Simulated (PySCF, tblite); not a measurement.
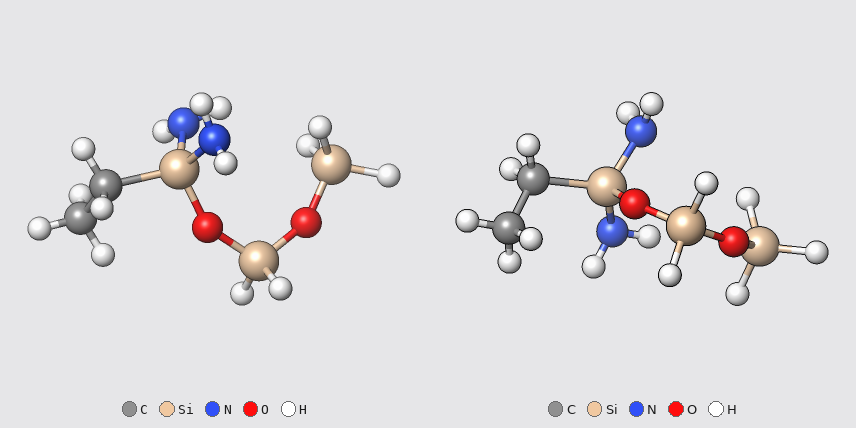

Two views of one molecule.

The geometry was computed by an optimisation with GFN2-xTB. A GFN2-xTB frequency run at this geometry shows a minimum.

Description:

The molecule is C2H14N2O2Si3. SMILES: `CC[Si](N)(N)O[SiH2]O[SiH3]`. It has no ring. Among its groups: Si–H bond, Si–O bond, Si–N bond. This geometry has C1 symmetry. Coordination, clear cases only: 2 C tetrahedral; 3 Si tetrahedral; 2 O bent.

More results for the same structure follow; atom numbers are the same in all pictures, views and colours differ.

### Geometry

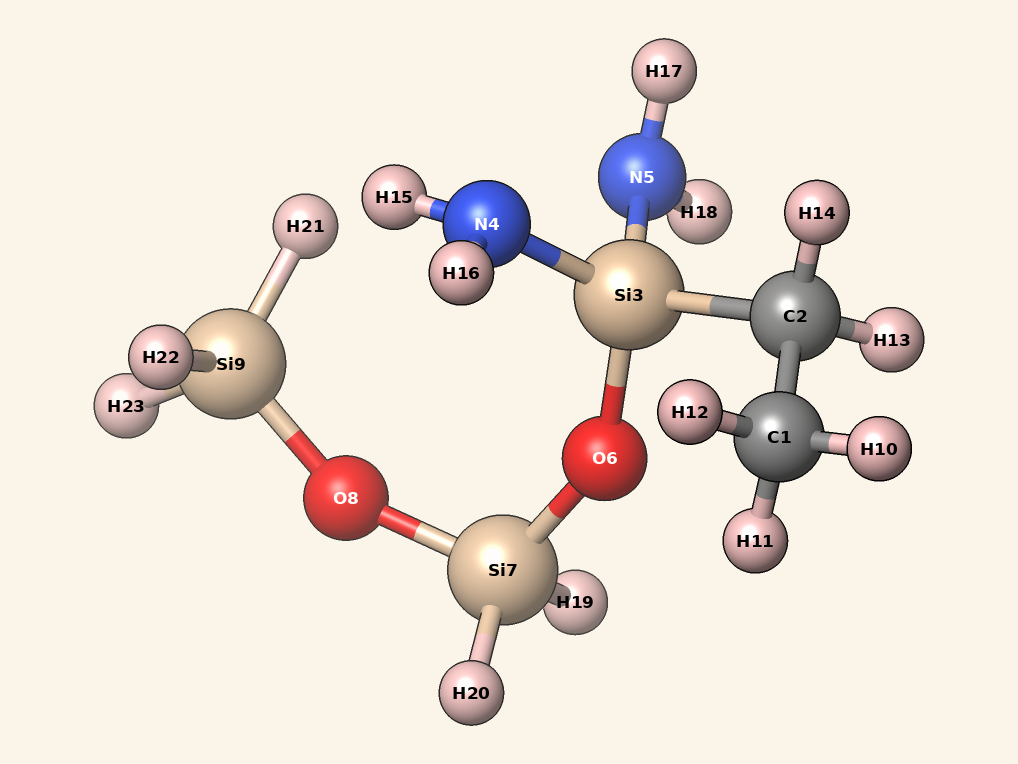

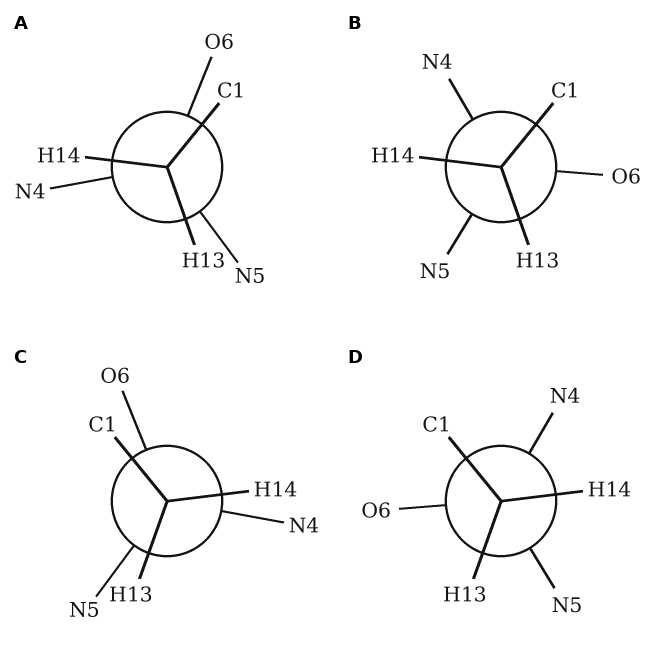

Distant atoms are faded towards the background colour. Bonds that would overlap in a projection are set slightly apart. A GFN2-xTB frequency run at this geometry shows a minimum.

Which Newman projection shows the view along C2–Si3, with C2 in front?

Answer. D. The torsion angle C1–C2–Si3–O6 is −55°, synclinal (gauche).

### Bond orders

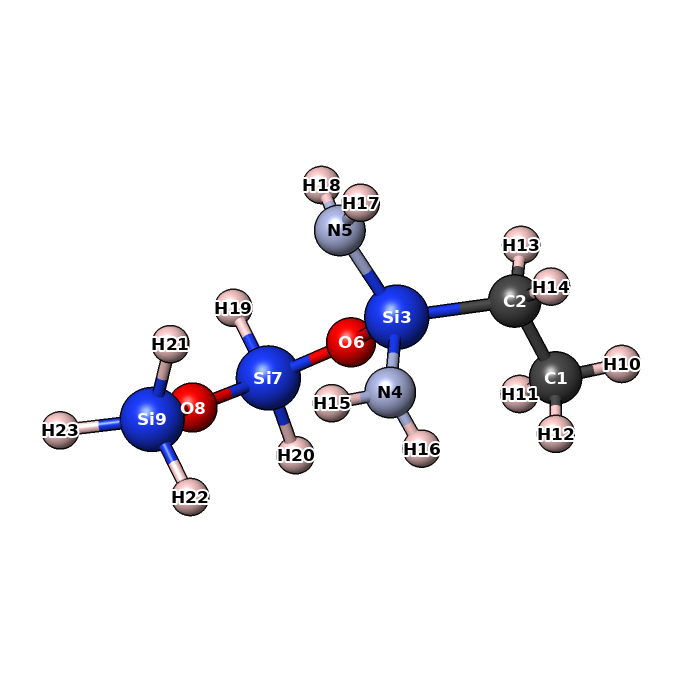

Every bond is drawn as one stick. A GFN2-xTB frequency run at this geometry shows a minimum. Method: PBE0/pcSseg-1 (PySCF 2.14.0).

List the Mayer bond orders of C1–C2, C2–Si3, Si3–N4, Si3–N5, Si3–O6, O6–Si7, Si7–O8, O8–Si9 (bonds between heavy atoms, one of each equivalent set).

| bond | Mayer order | length (Å) |
| --- | --- | --- |
| C1–C2 | 1.05 | 1.526 |
| C2–Si3 | 0.87 | 1.904 |
| Si3–N4 | 1.05 | 1.724 |
| Si3–N5 | 1.02 | 1.728 |
| Si3–O6 | 0.86 | 1.639 |
| O6–Si7 | 0.97 | 1.607 |
| Si7–O8 | 0.94 | 1.620 |
| O8–Si9 | 0.92 | 1.615 |

### NMR shielding

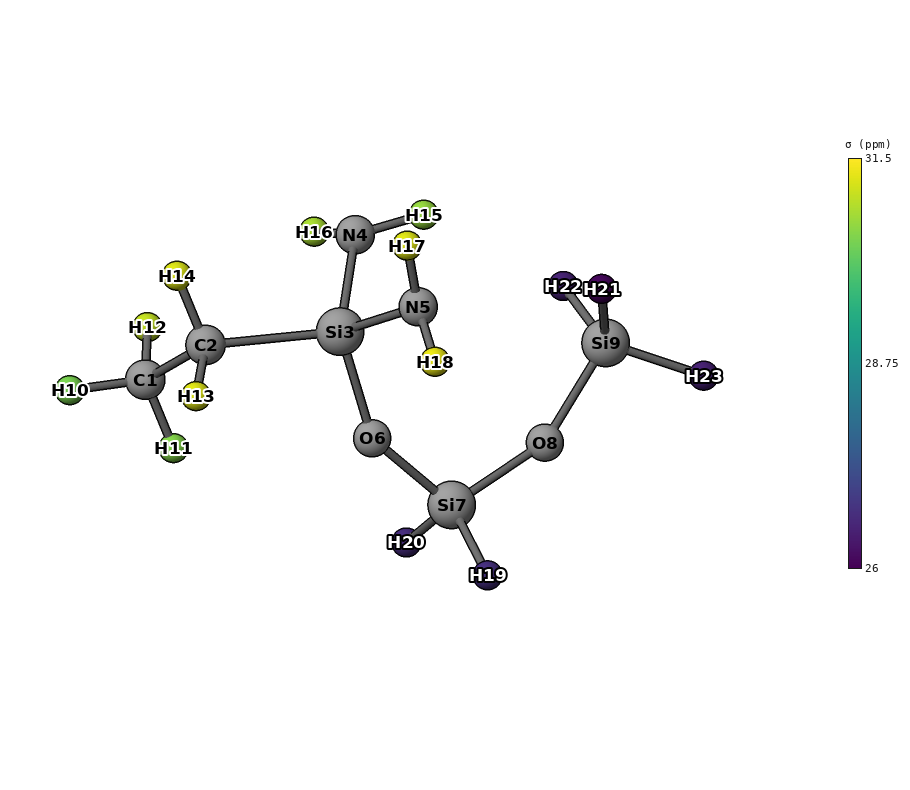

Atoms are coloured by their isotropic NMR shieldings (H only, the others grey). A GFN2-xTB frequency run at this geometry shows a minimum. Properties computed with GIAO PBE0/pcSseg-1 NMR shielding, non-relativistic, gas phase (PySCF 2.14.0).

Give the isotropic NMR shieldings of the H atoms atom by atom.

| atom | σ (ppm) |
| --- | --- |
| H10 | 30.40 |
| H11 | 30.47 |
| H12 | 30.99 |
| H13 | 31.20 |
| H14 | 31.19 |
| H15 | 30.63 |
| H16 | 30.79 |
| H17 | 31.22 |
| H18 | 31.29 |
| H19 | 26.77 |
| H20 | 26.72 |
| H21 | 26.12 |
| H22 | 26.55 |
| H23 | 26.53 |

### Charges

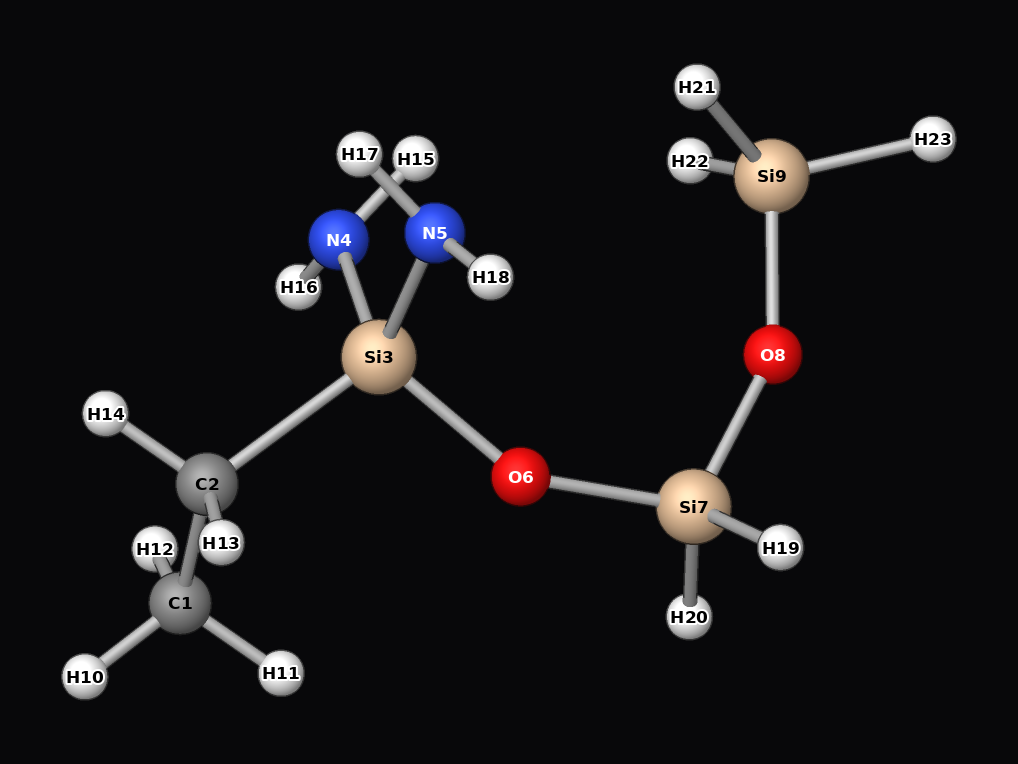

The questions are on Mulliken charges. A GFN2-xTB frequency run at this geometry shows a minimum. Method: PBE0/pcSseg-1, gas phase (PySCF 2.14.0).

Which atom carries the highest charge (most positive or least negative)?

Answer. Si3 (1.22 e).

And the lowest?

Answer. O6 (−0.75 e).

List the Mulliken charges.

```tsv
atom	value (e)
C1	−0.30
C2	−0.59
Si3	1.22
N4	−0.64
N5	−0.64
O6	−0.75
Si7	1.04
O8	−0.73
Si9	0.68
H10	0.11
H11	0.12
H12	0.10
H13	0.13
H14	0.13
H15	0.20
H16	0.19
H17	0.19
H18	0.19
H19	−0.16
H20	−0.16
H21	−0.10
H22	−0.13
H23	−0.11
```

Mulliken values depend strongly on the basis set and can even reverse the polarity of a bond. The geometry is semi-empirical. Around Si such bond lengths and angles can be off by a tenth of an ångström or more and by several degrees, and values that hang on the shape move with them.

Wall times with 23 atoms in the input: PBE0/pcSseg-1 NMR shielding in PySCF, 2.3 min, on one thread of Arm Neoverse N1. The hosts were shared with other jobs.
